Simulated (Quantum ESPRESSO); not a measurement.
## Cr3SnN: parallel and opposed starts

Wanted: the moments of Cr3SnN and the energy of each order that was tried.

Main program and level: Quantum ESPRESSO 7.5; LDA; plane waves with GBRV 1.5 LDA potentials, no spin-orbit coupling.

### 1. Starting point

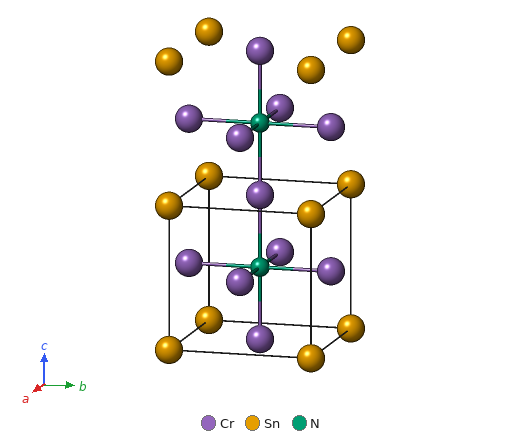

The cell as given, slightly off an axis (chromium purple, tin orange, nitrogen teal). 1×1×2 cells are drawn. Some periodic images of atoms are drawn too.

The cell comes from Materials Project 2023-11-01, a database of computed structures, and need not be the stable phase.

### 2. Run 1, typed as ferro +++

The signs are those of the starting moments on the seeded atoms, the atoms that are given a moment.

File pw.in:

```
&CONTROL
  calculation = 'scf'
  prefix = 'pwscf'
  outdir = './tmp'
  pseudo_dir = './pseudo'
  disk_io = 'nowf'
/
&SYSTEM
  ibrav = 0
  nat = 5
  ntyp = 3
  ecutwfc = 40
  ecutrho = 280
  nbnd = 44
  occupations = 'smearing'
  smearing = 'fd'
  degauss = 0.00999582
  nspin = 2
  starting_magnetization(1) = 0.1786
  starting_magnetization(2) = 0
  starting_magnetization(3) = 0
/
&ELECTRONS
  conv_thr = 1d-08
  electron_maxstep = 150
  mixing_beta = 0.3
/
ATOMIC_SPECIES
Cr     51.9961 cr_lda_v1.5.uspp.F.UPF
Sn    118.7100 sn_lda_v1.4.uspp.F.UPF
N      14.0070 n_lda_v1.2.uspp.F.UPF
CELL_PARAMETERS angstrom
   3.9368860000    0.0000000000    0.0000000000
   0.0000000000    3.9368860000    0.0000000000
   0.0000000000    0.0000000000    3.9368860000
ATOMIC_POSITIONS crystal
Cr      0.5000000000    0.0000000000    0.5000000000
Cr      0.0000000000    0.5000000000    0.5000000000
Cr      0.5000000000    0.5000000000    0.0000000000
Sn      0.0000000000    0.0000000000    0.0000000000
N       0.5000000000    0.5000000000    0.5000000000
K_POINTS automatic
8 8 8 0 0 0
```

The run is started by

```bash
> OMP_NUM_THREADS=1 mpirun -n 2 pw.x -nk 2 -in pw.in > pw.out
```

Log:

```text
Program PWSCF v.7.5 starts

     Message from routine setup:
     using ibrav=0 with symmetry is DISCOURAGED, use correct ibrav instead

     K-points division:     npool     =       2
     Subspace diagonalization in iterative solution of the eigenvalue problem:

     G-vector sticks info
     --------------------
     sticks:   dense  smooth     PW     G-vecs:    dense   smooth      PW
     Sum        1229     697    221                32531    13997    2469

     Using Slab Decomposition

     bravais-lattice index     =            0
     lattice parameter (alat)  =       7.4396  a.u.
     unit-cell volume          =     411.7704 (a.u.)^3
     number of atoms/cell      =            5
     number of atomic types    =            3
     number of electrons       =        61.00
     number of Kohn-Sham states=           44
     kinetic-energy cutoff     =      40.0000  Ry
     charge density cutoff     =     280.0000  Ry
     scf convergence threshold =      1.0E-08
     mixing beta               =       0.3000
     number of iterations used =            8  plain     mixing
     Exchange-correlation= SLA  PZ   NOGX NOGC
                           (   1   1   0   0   0   0   0)

     celldm(1)=   7.439636  celldm(2)=   0.000000  celldm(3)=   0.000000
     celldm(4)=   0.000000  celldm(5)=   0.000000  celldm(6)=   0.000000

     crystal axes: (cart. coord. in units of alat)
               a(1) = (   1.000000   0.000000   0.000000 )
               a(2) = (   0.000000   1.000000   0.000000 )
               a(3) = (   0.000000   0.000000   1.000000 )

     reciprocal axes: (cart. coord. in units 2 pi/alat)
               b(1) = (  1.000000  0.000000  0.000000 )
               b(2) = (  0.000000  1.000000  0.000000 )
               b(3) = (  0.000000  0.000000  1.000000 )

     PseudoPot. # 1 for Cr read from file:
     cr_lda_v1.5.uspp.F.UPF
     Pseudo is Ultrasoft + core correction, Zval = 14.0
     Generated by new atomic code, or converted to UPF format
     Using radial grid of  857 points,  6 beta functions with:
                l(1) =   0
                l(2) =   0
                l(3) =   1
                l(4) =   1
                l(5) =   2
                l(6) =   2
     Q(r) pseudized with  8 coefficients,  rinner =    0.950   0.950   0.950
                                                       0.950   0.950

     PseudoPot. # 2 for Sn read from file:
     sn_lda_v1.4.uspp.F.UPF
     Pseudo is Ultrasoft + core correction, Zval = 14.0
     Generated by new atomic code, or converted to UPF format
     Using radial grid of  891 points,  6 beta functions with:
                l(1) =   0
                l(2) =   0
                l(3) =   1
                l(4) =   1
                l(5) =   2
                l(6) =   2
     Q(r) pseudized with  8 coefficients,  rinner =    1.350   1.350   1.350
                                                       1.350   1.350

     PseudoPot. # 3 for N  read from file:
     n_lda_v1.2.uspp.F.UPF
     Pseudo is Ultrasoft + core correction, Zval =  5.0
     Generated by new atomic code, or converted to UPF format
     Using radial grid of  729 points,  4 beta functions with:
                l(1) =   0
                l(2) =   0
                l(3) =   1
                l(4) =   1
     Q(r) pseudized with  8 coefficients,  rinner =    0.900   0.900   0.900

     atomic species   valence    mass     pseudopotential
     Cr               14.00    51.99610     Cr( 1.00)
     Sn               14.00   118.71000     Sn( 1.00)
     N                 5.00    14.00700     N ( 1.00)

     Starting magnetic structure
     atomic species   magnetization
     Cr              0.179
     Sn              0.000
     N               0.000

     48 Sym. Ops., with inversion, found

   Cartesian axes

     site n.     atom                  positions (alat units)
         1        Cr     tau(   1) = (   0.5000000   0.0000000   0.5000000  )
         2        Cr     tau(   2) = (   0.0000000   0.5000000   0.5000000  )
         3        Cr     tau(   3) = (   0.5000000   0.5000000   0.0000000  )
         4        Sn     tau(   4) = (   0.0000000   0.0000000   0.0000000  )
         5        N      tau(   5) = (   0.5000000   0.5000000   0.5000000  )

     number of k points=    35  Fermi-Dirac smearing, width (Ry)=  0.0100
                       cart. coord. in units 2pi/alat
        k(    1) = (   0.0000000   0.0000000   0.0000000), wk =   0.0019531
        k(    2) = (   0.0000000   0.0000000   0.1250000), wk =   0.0117188
        k(    3) = (   0.0000000   0.0000000   0.2500000), wk =   0.0117188
        k(    4) = (   0.0000000   0.0000000   0.3750000), wk =   0.0117188
        k(    5) = (   0.0000000   0.0000000  -0.5000000), wk =   0.0058594
        [... 30 further k-points ...]

     Dense  grid:    32531 G-vectors     FFT dimensions: (  40,  40,  40)

     Smooth grid:    13997 G-vectors     FFT dimensions: (  30,  30,  30)

     Check: negative core charge=   -0.000008
     Generating pointlists ...
     new r_m :   0.2063 (alat units)  1.5344 (a.u.) for type    1
     new r_m :   0.2917 (alat units)  2.1700 (a.u.) for type    2
     new r_m :   0.2063 (alat units)  1.5344 (a.u.) for type    3

     Initial potential from superposition of free atoms

     starting charge      56.9999, renormalised to      61.0000

     negative rho (up, down):  2.845E-03 1.977E-03
     Starting wfcs are   43 randomized atomic wfcs +    1 random wfcs

     Self-consistent Calculation

     iteration #  1     ecut=    40.00 Ry     beta= 0.30
     Davidson diagonalization with overlap
     ethr =  1.00E-02,  avg # of iterations =  5.4

     negative rho (up, down):  3.070E-03 2.960E-03

     total energy              =    -704.34737981 Ry
     estimated scf accuracy    <       7.39950604 Ry

     total magnetization       =     1.85 Bohr mag/cell
     absolute magnetization    =     2.15 Bohr mag/cell

     iteration #  2     ecut=    40.00 Ry     beta= 0.30
     Davidson diagonalization with overlap
     ethr =  1.00E-02,  avg # of iterations =  2.0

     negative rho (up, down):  2.025E-03 3.269E-03

     total energy              =    -705.46339705 Ry
     estimated scf accuracy    <       0.90002067 Ry

     total magnetization       =     4.89 Bohr mag/cell
     absolute magnetization    =     5.19 Bohr mag/cell

     iteration #  3     ecut=    40.00 Ry     beta= 0.30
     Davidson diagonalization with overlap
     ethr =  1.48E-03,  avg # of iterations =  2.2

     negative rho (up, down):  1.049E-03 3.737E-03

     total energy              =    -705.55435152 Ry
     estimated scf accuracy    <       0.13112900 Ry

     total magnetization       =     4.06 Bohr mag/cell
     absolute magnetization    =     4.35 Bohr mag/cell

     [... further iterations left out ...]

     iteration # 21     ecut=    40.00 Ry     beta= 0.30
     Davidson diagonalization with overlap
     ethr =  2.92E-10,  avg # of iterations =  2.1

     negative rho (up, down):  1.978E-03 2.147E-03

     total energy              =    -705.60337960 Ry
     estimated scf accuracy    <       0.00000048 Ry

     total magnetization       =     0.17 Bohr mag/cell
     absolute magnetization    =     0.18 Bohr mag/cell

     iteration # 22     ecut=    40.00 Ry     beta= 0.30
     Davidson diagonalization with overlap
     ethr =  2.92E-10,  avg # of iterations =  3.3

     negative rho (up, down):  2.040E-03 2.084E-03

     total energy              =    -705.60329587 Ry
     estimated scf accuracy    <       0.00000025 Ry

     total magnetization       =     0.15 Bohr mag/cell
     absolute magnetization    =     0.17 Bohr mag/cell

     iteration # 23     ecut=    40.00 Ry     beta= 0.30
     Davidson diagonalization with overlap
     ethr =  2.92E-10,  avg # of iterations =  5.2

     negative rho (up, down):  2.063E-03 2.062E-03

     total energy              =    -705.60337157 Ry
     estimated scf accuracy    <       0.00000002 Ry

     total magnetization       =     0.04 Bohr mag/cell
     absolute magnetization    =     0.04 Bohr mag/cell

     iteration # 24     ecut=    40.00 Ry     beta= 0.30
     Davidson diagonalization with overlap
     ethr =  2.60E-11,  avg # of iterations =  5.8

     negative rho (up, down):  2.063E-03 2.062E-03

     Magnetic moment per site  (integrated on atomic sphere of radius R)
     atom   1 (R=0.206)  charge= 10.9556  magn= -0.0004
     atom   2 (R=0.206)  charge= 10.9556  magn= -0.0004
     atom   3 (R=0.206)  charge= 10.9556  magn= -0.0004
     atom   4 (R=0.292)  charge= 11.8207  magn=  0.0000
     atom   5 (R=0.206)  charge=  4.3419  magn=  0.0000

     End of self-consistent calculation

     [... lines left out ...]
     the Fermi energy is    17.3217 ev

!    total energy              =    -705.60338290 Ry
     estimated scf accuracy    <          6.6E-09 Ry
     smearing contrib. (-TS)   =      -0.02913445 Ry
     internal energy E=F+TS    =    -705.57424844 Ry

     The total energy is F=E-TS. E is the sum of the following terms:
     one-electron contribution =    -233.91598999 Ry
     hartree contribution      =     156.06467494 Ry
     xc contribution           =    -114.52218798 Ry
     ewald contribution        =    -513.20074541 Ry

     total magnetization       =    -0.00 Bohr mag/cell
     absolute magnetization    =     0.00 Bohr mag/cell

     convergence has been achieved in  24 iterations

=------------------------------------------------------------------------------=
   JOB DONE.
=------------------------------------------------------------------------------=
```

Elapsed: 1.7 min, on 2 MPI ranks of Arm Neoverse V2, shared host; peak memory 0.26 GiB.

Spin moment in the atom's sphere by atom:

```csv
atom,spin moment in the atom's sphere (μB)
Cr1,-0.0004
Cr2,-0.0004
Cr3,-0.0004
Sn4,0.0000
N5,0.0000
```

Read from the output:

```
smearing term TS       : 0.3964 eV
magnetization          : 0 μB
absolute magnetization : 0 μB
final state            : non-magnetic
```

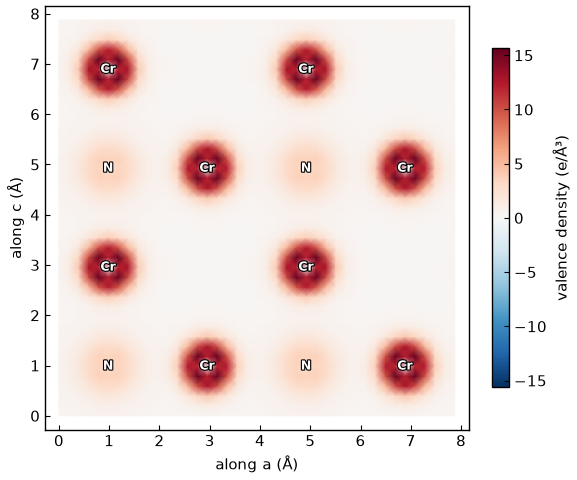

Valence density in the ac plane at fractional y = 0.500, with atoms of Cr and N within 0.2 Å of it. It is the smooth field of the valence electrons, not physical close to the nuclei. The map starts off the cell's origin, so that atoms lie inside it.

(Continued in part 2 of 2.)

[Logs and program files are shortened in this print: banners, set-up blocks, solver, clock and traceback lines can be left out without a mark of their own.]

[Logs are printed without paths, hosts, clocks, repeated set-up lines and the standing remarks that a program may print on its own settings, such as how far it seeks lower states.]

[Hosts, paths, dates, database ids (printed as entryN), source tags and the programs' standing remarks are cut or masked in the printed files.]

[Where a cell is said to come from a database of computed structures, the database is the Materials Project.]
